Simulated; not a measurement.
## Single-point calculation of Si3H7

System: Si3H7, multiplicity 2.
Method: wB97M-V/def2-SVP, UKS.

The geometry was optimised with PBE0/def2-SVP.

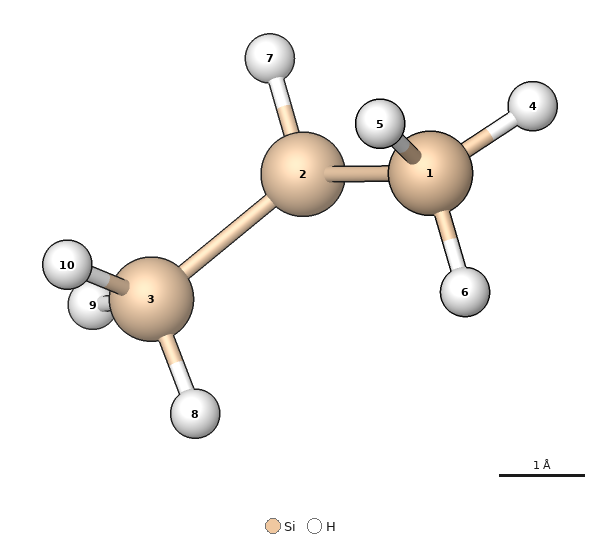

*The input geometry (ball-and-stick view, seen at a tilt; atoms are numbered from 1 in the order of the input).*

## Input file
```yaml
crystal:
  periodic: [false, false, false]
  atoms:
    - {symbol: Si, position_ang: [-1.646986, 0.428807, -1.523673]}
    - {symbol: Si, position_ang: [-0.529924, 0.174707, 0.509044]}
    - {symbol: Si, position_ang: [1.183668, 1.682933, 0.991955]}
    - {symbol: H, position_ang: [-2.510601, -0.763779, -1.782255]}
    - {symbol: H, position_ang: [-2.510652, 1.652644, -1.544329]}
    - {symbol: H, position_ang: [-0.634144, 0.545142, -2.617171]}
    - {symbol: H, position_ang: [-1.452799, -0.061560, 1.665447]}
    - {symbol: H, position_ang: [2.101849, 1.759573, -0.185408]}
    - {symbol: H, position_ang: [1.954782, 1.212851, 2.183317]}
    - {symbol: H, position_ang: [0.661986, 3.057841, 1.277572]}
basis:
  gaussian: {orbitals: def2-SVP}
magnetization: {spin_polarized: true, initial_magnetization: 1}
hamiltonian: {xc: {name: wB97M-V}}
```

Machine: 8 threads of Arm Neoverse V2, 24 GiB of memory available, shared host.

Run as:
```bash
dft run input.yaml --threads 8 --pin off --max-ram 17400MiB --events-out events.jsonl --progress --plain --runs-dir runs
```

## Log
```
Functional definition: wB97M-V
  name "wB97M-V"
  parameter omega = 0.3/bohr
  parameter cx = 0.15
  parameter cx01 = 1.007
  parameter cx10 = 0.259
  parameter css00 = 0.443
  parameter css04 = -1.437
  parameter css10 = -4.535
  parameter css20 = -3.390
  parameter css43 = 4.278
  parameter cos00 = 1.000
  parameter cos10 = 1.358
  parameter cos20 = 2.924
  parameter cos21 = -8.812
  parameter cos60 = -1.390
  parameter cos61 = 9.142
  parameter b = 6.0
  parameter c = 0.01
  gx(w, u) = 1 - cx + cx01*u + cx10*w
  gss(w, u) = css00 + css04*u^4 + css10*w + css20*w^2 + css43*w^4*u^3
  gos(w, u) = cos00 + cos10*w + (cos20 + cos21*u)*w^2 + (cos60 + cos61*u)*w^6
  exchange = spin_sum(e_x_unif_sr(omega)*gx(b97_w, b97_u_x)) + cx*exact_x_sr(omega) + exact_x_lr(omega)
  correlation = spin_sum(e_c_pw_mod_same_spin*gss(b97_w, b97_u_same))
      + integral(e_c_pw_mod_opposite_spin*gos(b97_w_opposite, b97_u_opposite)) + vv10(b, c)
865 factors; integrals over basis functions are off by at most 1.2e-3 eV
356 factors; integrals over basis functions are off by at most 7.4e-6 eV
mean field evaluation 1: about -23734.8095 eV, gradient 5.8e0 eV
mean field evaluation 2: about -23735.1443 eV, gradient 1.7e0 eV
mean field evaluation 4: about -23735.1851 eV, gradient 1.6e-1 eV
mean field evaluation 8: about -23735.2116 eV, gradient 1.5e-2 eV
mean field evaluation 16: about -23735.2117 eV, gradient 1.3e-5 eV
mean field -23735.21165650 eV, -872.2529400720 hartree, gradient 1.3e-5 eV, S^2 0.752136; 0 other end points of the search recorded, 0 dependent functions left out
reference -23735.21170457 eV, -872.2529418385 hartree; 25, 24 occupied and 64, 65 virtual orbitals, 865 factors
Total energy: -23735.21170457 eV, -872.2529418385 hartree
```

## Results in brief

```csv
quantity,value
outcome,converged
total energy,−872.252942 hartree
basis functions,89
⟨S²⟩,0.752
SCF solution under orbital rotations,stable
wall time,3 s (CPU time 21 s)
peak memory,0.44 GiB
```
